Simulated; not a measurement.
# Effective band structure of Zn4Se3S (Se on 75 % of the S sites, one arrangement)

How much of the parent's band structure survives the second element in Zn4Se3S (Se on 75 % of the S sites, one arrangement)?

Method: DFT, LDA, plane-wave PAW, scalar-relativistic; PAW set soft_1.

The structure was built from a prototype and need not be the compound's stable phase.

## 1. Set-up

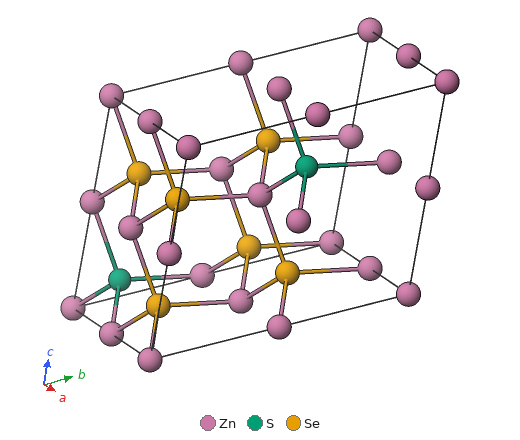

Start, viewed slightly off an axis; zinc pink, sulfur teal, selenium orange. Bonds to atoms that aren't drawn are left out. Some periodic images of atoms are drawn too.

## 2. Relaxing the atoms

Atoms near a foreign or missing neighbour move off the ideal sites, so they are relaxed first.

Input file input.yaml:

```yaml
crystal:
  lattice:
    - [0.0, 5.60325, 5.60325]
    - [5.60325, 0.0, 5.60325]
    - [5.60325, 5.60325, 0.0]
  atoms:
    - { symbol: Zn, position: [0.0, 0.0, 0.0] }
    - { symbol: Zn, position: [0.0, 0.0, 0.5] }
    - { symbol: Zn, position: [0.0, 0.5, 0.0] }
    - { symbol: Zn, position: [0.0, 0.5, 0.5] }
    - { symbol: Zn, position: [0.5, 0.0, 0.0] }
    - { symbol: Zn, position: [0.5, 0.0, 0.5] }
    - { symbol: Zn, position: [0.5, 0.5, 0.0] }
    - { symbol: Zn, position: [0.5, 0.5, 0.5] }
    - { symbol: S, position: [0.125, 0.125, 0.125] }
    - { symbol: Se, position: [0.125, 0.125, 0.625] }
    - { symbol: Se, position: [0.125, 0.625, 0.125] }
    - { symbol: Se, position: [0.125, 0.625, 0.625] }
    - { symbol: Se, position: [0.625, 0.125, 0.125] }
    - { symbol: Se, position: [0.625, 0.125, 0.625] }
    - { symbol: Se, position: [0.625, 0.625, 0.125] }
    - { symbol: S, position: [0.625, 0.625, 0.625] }
kpoints:
  mp_grid: { grid: [4, 4, 4] }
scf:
  occupations: { method: fermi_dirac, width: 0.02 }
  n_extra_bands: 18
hamiltonian:
  xc: lda
  pseudopotentials: { kind: paw, paw: { folder: soft_1 }, xc_functional: pbe }
output:
  forces: true
relax:
  f_tol: 0.03
  max_steps: 40
```

Started as:

```sh
$ dft run input.yaml --threads 4 --pin off --max-ram 11264MiB --backend cpu --events-out ev --progress --plain --runs-dir out
```

Numbers of over 12 decimals in the logs are rounded to 6 here.

The log of the run:

```text
scf.n_extra_bands = 18 over 102 filled bands (N_el = 204.0): the run solves 120 bands
Engine: dft, aarch64-unknown-linux-gnu
Pseudopotentials: kind: paw
Pseudopotential: Zn, paw, valence charge 12, recommended cutoff 420 eV (normal), soft_1/Zn.paw
Pseudopotential: S, paw, valence charge 6, recommended cutoff 420 eV (normal), soft_1/S.paw
Pseudopotential: Se, paw, valence charge 16, recommended cutoff 420 eV (normal), soft_1/Se.paw
Functional definition: SPW92
  exchange = slater_x
  correlation = pw_c
Crystal: 16 atoms, lattice volume = 351.844 Å³
Basis set: ecut = 420 eV, 6855 PW (Γ)
Bands: 120, of which v1, the nominal top of the filled ones, is band 102 counted from 1 (101 counted from 0)
Symmetry: 48 space group operations
Space group: P-43m (ITA 215), of the structure as read, at distance tolerance 7.1e-5 Å
k-points: 8 of 64 (time reversal used)
Non-local potential: Zn, projectors of the file, l = 0: 2, l = 1: 2, l = 2: 3, l = 3: 1
Non-local potential: S, projectors of the file, l = 0: 2, l = 1: 2, l = 2: 1
Non-local potential: Se, projectors of the file, l = 0: 2, l = 1: 2, l = 2: 3, l = 3: 1
PAW form: soft (Blöchl's): semilocal exchange-correlation on the pseudo side does not see the compensation charge
PAW frozen core: Zn, regenerated for the run's functional, and the local potential with it (the file was generated under x = pbe(κ = 0.804, μ = 0.219515), c = pbe(β = 0.066725))
PAW frozen core: S, regenerated for the run's functional, and the local potential with it (the file was generated under x = pbe(κ = 0.804, μ = 0.219515), c = pbe(β = 0.066725))
PAW frozen core: Se, regenerated for the run's functional, and the local potential with it (the file was generated under x = pbe(κ = 0.804, μ = 0.219515), c = pbe(β = 0.066725))
PAW one-centre angular grid: Zn, 590 points (default); XC on 64 Gauss nodes
PAW one-centre angular grid: S, 110 points (default); XC on 64 Gauss nodes
PAW one-centre angular grid: Se, 590 points (default); XC on 64 Gauss nodes
Initial density: superposition of atomic densities (chi_scale 0.1, normalization cell, long waves kept (reshape's long-wave potential 0.02 eV rms))
Initial wavefunctions: pseudopotential atomic-orbital guess
Functional: x = slater, c = lda
SCF iter   1: F=—  HF=-60022.238401 eV  |F-HF|=—  |Δ(HF+E_count)|=         —  Δρ=5.66e-2  dr2=7.80e0  ethr=3.10e-3  ⟨swp⟩=6.5  Hψ=3963  notcnv=0  defer=16
preconditioner: auto → Resta (q_TF=auto, 2.491 Å⁻¹)  ε∞=5.4  [insulator: Δε(μ)=1.197 eV  Ē_g=11.341 eV  σ=0.020 eV  W_gap=1.00  n_scr=88 (ndim 8)  ℏωp=23.8 eV  f_vac=0.033  D(μ)=0.00/eV (n_scr^D=0)  ε∞_Penn≈5.4]
SCF iter   2: F=—  HF=-60020.020698 eV  |F-HF|=—  |Δ(HF+E_count)|=    2.22e0  Δρ=1.69e-2  dr2=7.99e-1  ethr=3.10e-3  ⟨swp⟩=2.9  Hψ=1707  notcnv=0  defer=86
SCF iter   3: F=—  HF=-60019.637846 eV  |F-HF|=—  |Δ(HF+E_count)|=   3.83e-1  Δρ=1.14e-2  dr2=3.59e-1  ethr=3.92e-4  ⟨swp⟩=2.9  Hψ=1689  notcnv=0  defer=86
SCF iter   4: F=—  HF=-60019.560438 eV  |F-HF|=—  |Δ(HF+E_count)|=   7.74e-2  Δρ=4.58e-3  dr2=4.35e-2  ethr=1.76e-4  ⟨swp⟩=3.0  Hψ=1561  notcnv=0  defer=86
SCF iter   5: F=—  HF=-60019.565448 eV  |F-HF|=—  |Δ(HF+E_count)|=   5.01e-3  Δρ=8.22e-4  dr2=3.65e-3  ethr=2.13e-5  ⟨swp⟩=2.1  Hψ=1677  notcnv=0  defer=86
SCF iter   6: F=—  HF=-60019.563181 eV  |F-HF|=—  |Δ(HF+E_count)|=   2.27e-3  Δρ=4.62e-4  dr2=5.47e-4  ethr=1.79e-6  ⟨swp⟩=2.0  Hψ=1690  notcnv=0  defer=86
SCF iter   7: F=—  HF=-60019.563404 eV  |F-HF|=—  |Δ(HF+E_count)|=   2.23e-4  Δρ=1.77e-4  dr2=1.16e-4  ethr=2.68e-7  ⟨swp⟩=2.0  Hψ=1604  notcnv=0  defer=86
SCF iter   8: F=-60019.563416 eV  HF=-60019.563415 eV  |F-HF|=9.96e-7  |Δ(HF+E_count)|=   1.07e-5  Δρ=6.63e-5  dr2=7.49e-6  ethr=1.10e-8  ⟨swp⟩=3.0  Hψ=4135  notcnv=0
SCF 1 converged in 8 iterations: F = -60019.563416 eV  dr2 = 7.49e-6
  greatest PAW one-centre occupation: 1.000 electrons in one spin orbital (limit 2), on the Se atom at site 13 (counted from 0), in its partial waves of l = 2
relax step   1: F+E_penalty+E_count = -60019.56341591 eV  Δ(F+E_penalty+E_count) = +0.000e0 eV  max|allowed force component| = 3.032e-1 eV/Å  Δτ_max = 0.0000 Å  (8 SCF iters, dr2 threshold 2.25e-5 eV, accepted)
Initial density: handed on by an earlier stage of this run
Initial wavefunctions: those handed on with the density
iter 1 solved again at ethr=8.13e-6 eV; its pass at ethr=3.10e-3 eV (dr2=1.66e-2 eV) is discarded
SCF iter   1: F=—  HF=-60019.688692 eV  |F-HF|=—  |Δ(HF+E_count)|=         —  Δρ=3.22e-3  dr2=1.68e-2  ethr=8.13e-6  ⟨swp⟩=2.1  Hψ=4043  notcnv=0  defer=72
preconditioner: auto → Resta (q_TF=auto, 2.491 Å⁻¹)  ε∞=6.1  [insulator: Δε(μ)=1.206 eV  Ē_g=10.547 eV  σ=0.020 eV  W_gap=1.00  n_scr=88 (ndim 8)  ℏωp=23.8 eV  f_vac=0.084  D(μ)=0.00/eV (n_scr^D=0)  ε∞_Penn≈6.1]
SCF iter   2: F=—  HF=-60019.683151 eV  |F-HF|=—  |Δ(HF+E_count)|=   5.54e-3  Δρ=1.75e-3  dr2=5.22e-3  ethr=8.13e-6  ⟨swp⟩=2.0  Hψ=1002  notcnv=0  defer=72
SCF iter   3: F=—  HF=-60019.681447 eV  |F-HF|=—  |Δ(HF+E_count)|=   1.70e-3  Δρ=7.30e-4  dr2=1.19e-3  ethr=2.56e-6  ⟨swp⟩=2.0  Hψ=1440  notcnv=0  defer=72
SCF iter   4: F=—  HF=-60019.680902 eV  |F-HF|=—  |Δ(HF+E_count)|=   5.46e-4  Δρ=1.54e-4  dr2=2.18e-4  ethr=5.82e-7  ⟨swp⟩=2.0  Hψ=1385  notcnv=0  defer=72
SCF iter   5: F=—  HF=-60019.680848 eV  |F-HF|=—  |Δ(HF+E_count)|=   5.37e-5  Δρ=5.68e-5  dr2=2.75e-5  ethr=1.07e-7  ⟨swp⟩=2.4  Hψ=1246  notcnv=0  defer=72
SCF iter   6: F=-60019.680843 eV  HF=-60019.680843 eV  |F-HF|=2.22e-7  |Δ(HF+E_count)|=   5.09e-6  Δρ=1.41e-5  dr2=1.06e-6  ethr=2.82e-9  ⟨swp⟩=5.0  Hψ=3782  notcnv=0
SCF 2 converged in 6 iterations: F = -60019.680843 eV  dr2 = 1.06e-6
  greatest PAW one-centre occupation: 1.000 electrons in one spin orbital (limit 2), on the Se atom at site 14 (counted from 0), in its partial waves of l = 2
relax step   2: F+E_penalty+E_count = -60019.68084277 eV  Δ(F+E_penalty+E_count) = -1.174e-1 eV  max|allowed force component| = 1.153e-1 eV/Å  Δτ_max = 0.0403 Å  (6 SCF iters, dr2 threshold 5.75e-6 eV, accepted)
SCF iter   1: F=—  HF=-60019.702126 eV  |F-HF|=—  |Δ(HF+E_count)|=         —  Δρ=1.89e-3  dr2=5.62e-3  ethr=2.86e-5  ⟨swp⟩=6.1  Hψ=2585  notcnv=0  defer=87
preconditioner: auto → Resta (q_TF=auto, 2.491 Å⁻¹)  ε∞=6.1  [insulator: Δε(μ)=1.183 eV  Ē_g=10.539 eV  σ=0.020 eV  W_gap=1.00  n_scr=88 (ndim 8)  ℏωp=23.8 eV  f_vac=0.083  D(μ)=0.00/eV (n_scr^D=0)  ε∞_Penn≈6.1]
SCF iter   2: F=—  HF=-60019.700237 eV  |F-HF|=—  |Δ(HF+E_count)|=   1.89e-3  Δρ=1.04e-3  dr2=1.83e-3  ethr=2.76e-6  ⟨swp⟩=2.0  Hψ=1371  notcnv=0  defer=87
SCF iter   3: F=—  HF=-60019.699492 eV  |F-HF|=—  |Δ(HF+E_count)|=   7.45e-4  Δρ=2.04e-4  dr2=1.59e-4  ethr=8.96e-7  ⟨swp⟩=2.0  Hψ=1352  notcnv=0  defer=87
SCF iter   4: F=—  HF=-60019.699451 eV  |F-HF|=—  |Δ(HF+E_count)|=   4.04e-5  Δρ=1.20e-4  dr2=6.42e-5  ethr=7.79e-8  ⟨swp⟩=2.0  Hψ=1385  notcnv=0  defer=87
SCF iter   5: F=—  HF=-60019.699396 eV  |F-HF|=—  |Δ(HF+E_count)|=   5.54e-5  Δρ=4.21e-5  dr2=1.36e-5  ethr=3.15e-8  ⟨swp⟩=2.0  Hψ=1381  notcnv=0  defer=87
SCF iter   6: F=—  HF=-60019.699393 eV  |F-HF|=—  |Δ(HF+E_count)|=   3.28e-6  Δρ=1.27e-5  dr2=1.14e-6  ethr=6.64e-9  ⟨swp⟩=2.0  Hψ=1448  notcnv=0  defer=87
SCF iter   7: F=—  HF=-60019.699392 eV  |F-HF|=—  |Δ(HF+E_count)|=   2.48e-7  Δρ=4.53e-6  dr2=1.13e-7  ethr=5.59e-10  ⟨swp⟩=2.0  Hψ=1689  notcnv=0  defer=87
SCF iter   8: F=-60019.699392 eV  HF=-60019.699392 eV  |F-HF|=6.69e-10  |Δ(HF+E_count)|=   4.45e-9  Δρ=1.46e-6  dr2=1.46e-8  ethr=4.90e-11  ⟨swp⟩=4.0  Hψ=3437  notcnv=0
SCF 3 converged in 8 iterations: F = -60019.699392 eV  dr2 = 1.46e-8
relax step   3: F+E_penalty+E_count = -60019.69939239 eV  Δ(F+E_penalty+E_count) = -1.855e-2 eV  max|allowed force component| = 3.248e-3 eV/Å  Δτ_max = 0.0237 Å  (8 SCF iters, accepted)
SCF converged after 8 iterations
Free energy (F): -60019.699392 eV
Harris-Foulkes:  -60019.699392 eV  (|F-HF|=6.69e-10)
Internal energy: -60019.699392 eV  (E = F + TS)
E sigma→0 (E₀):  -60019.699392 eV
Fermi energy:    6.674735 eV
--- Per-component energies (eV) ---
  E_band       = -2410.148003
  E_kinetic    = 2061.502942
  E_local      = -34125.284286  (includes V_loc(G=0)·N_el)
  E_nonlocal   = 4547.765108
  E_hartree    = 15397.290690
  E_xc         = -1305.656778
  E_vxc        = -1120.790022  (∫ρ·V_xc dr)
  E_paw        = -28031.714822  (= ΣΔE_a)
  E_vpaw       = -4567.919750  (= ΣTr[D̂ρ^β])
  E_aug_tail   = -0.004209  (compensation charges beyond the density's cutoff)
  E_ewald      = -18589.665740
  E_core_change = 26.067703  (= ΣΔE_core)
  E_smearing   = -0.000000  (= −TS)
  E_closure    = 0.000000  (closes the sum)
  Σ components = -60019.699392   (vs F -60019.699392, Δ=0.00e0)
--- Forces (eV/Å), atoms counted from 1 ---
  atom   1  Zn    -0.00324820    -0.00324820    -0.00324820
  atom   2  Zn     0.00324820     0.00324820    -0.00324820
  atom   3  Zn     0.00324820    -0.00324820     0.00324820
  atom   4  Zn    -0.00324820     0.00324820     0.00324820
  atom   5  Zn    -0.00324820     0.00324820     0.00324820
  atom   6  Zn     0.00324820    -0.00324820     0.00324820
  atom   7  Zn     0.00324820     0.00324820    -0.00324820
  atom   8  Zn    -0.00324820    -0.00324820    -0.00324820
  atom   9  S     -0.00000000     0.00000000    -0.00000000
  atom  10  Se    -0.00000000     0.00000000    -0.00000000
  atom  11  Se    -0.00000000     0.00000000     0.00000000
  atom  12  Se    -0.00000000     0.00000000     0.00000000
  atom  13  Se    -0.00000000     0.00000000    -0.00000000
  atom  14  Se    -0.00000000     0.00000000    -0.00000000
  atom  15  Se    -0.00000000     0.00000000    -0.00000000
  atom  16  S     -0.00000000     0.00000000    -0.00000000
  max |Σ_I F_I| component: 5.30e-16 eV/Å
--- Relaxed structure (3 steps of the walk, 3 accepted, 0 SCFs on fresh bases) ---
  F+E_penalty+E_count = -60019.69939239 eV   max|allowed force component| = 3.248e-3 eV/Å
  atoms:
    - { symbol: Zn, position: [0.0032951, 0.0032951, 0.0032951] }
    - { symbol: Zn, position: [0.0032951, 0.0032951, 0.490115] }
    - { symbol: Zn, position: [0.0032951, 0.490115, 0.0032951] }
    - { symbol: Zn, position: [-0.00988531, 0.503295, 0.503295] }
    - { symbol: Zn, position: [0.490115, 0.0032951, 0.0032951] }
    - { symbol: Zn, position: [0.503295, -0.00988531, 0.503295] }
    - { symbol: Zn, position: [0.503295, 0.503295, -0.00988531] }
    - { symbol: Zn, position: [0.503295, 0.503295, 0.503295] }
    - { symbol: S, position: [0.125, 0.125, 0.125] }
    - { symbol: Se, position: [0.125, 0.125, 0.625] }
    - { symbol: Se, position: [0.125, 0.625, 0.125] }
    - { symbol: Se, position: [0.125, 0.625, 0.625] }
    - { symbol: Se, position: [0.625, 0.125, 0.125] }
    - { symbol: Se, position: [0.625, 0.125, 0.625] }
    - { symbol: Se, position: [0.625, 0.625, 0.125] }
    - { symbol: S, position: [0.625, 0.625, 0.625] }
```

It took 26 s on 4 threads of Arm Neoverse V1, shared host; peak memory 1.1 GiB.

Relaxation path:

```tsv
step	energy less that of the first step (eV)	largest force component (eV/Å)
1	0.0000	0.3032
2	-0.1174	0.1153
3	-0.1360	0.0032
```

The run keeps the 48 symmetry operations that it works with, so distortions that break them were not tested.

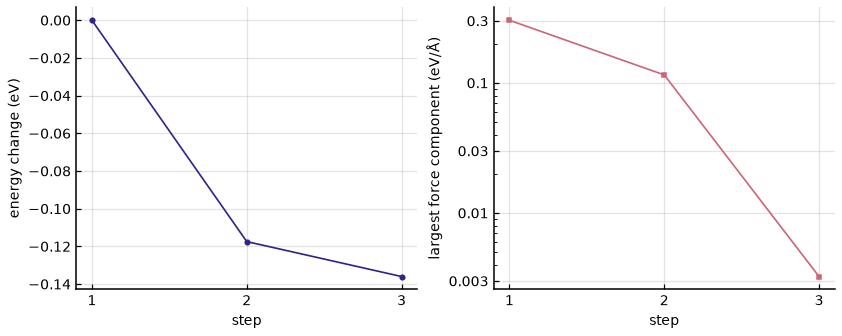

Energy and largest force along the relaxation.

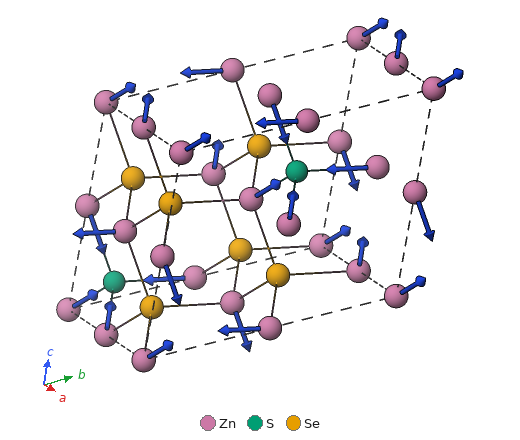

Displacements in the relaxation, exaggerated; the longest in the cell stands for 0.06 Å. Bonds to atoms that aren't drawn are left out. Some periodic images of atoms are drawn too.

The atoms that moved most (Å):

```tsv
atom	dx	dy	dz	length
Zn3	-0.037	0.037	-0.037	0.064
Zn5	0.037	-0.037	-0.037	0.064
Zn1	0.037	0.037	0.037	0.064
Zn2	-0.037	-0.037	0.037	0.064
Zn7	-0.037	-0.037	0.037	0.064
Zn4	0.037	-0.037	-0.037	0.064
Zn6	-0.037	0.037	-0.037	0.064
Zn8	0.037	0.037	0.037	0.064
```

Numbers from this step:

```
free energy         : -60019.6994 eV
Fermi energy        : 6.675 eV
gap by band count   : 1.180 eV
symmetry operations : 48
```

The relaxation ends 8.5 meV an atom lower, with a largest force component of 0.0032 eV/Å.

(Continued in part 2 of 2.)

[Logs are printed without paths, hosts, clocks, repeated set-up lines and the standing remarks that a program may print on its own settings, such as how far it seeks lower states.]

[Hosts, paths, dates, database ids (printed as entryN), source tags and the programs' standing remarks are cut or masked in the printed files.]

[Maps of the electrostatic potential energy from the program leave out the sawtooth potential of an applied field or a dipole correction, so their vacuum need not be flat; work functions include it.]
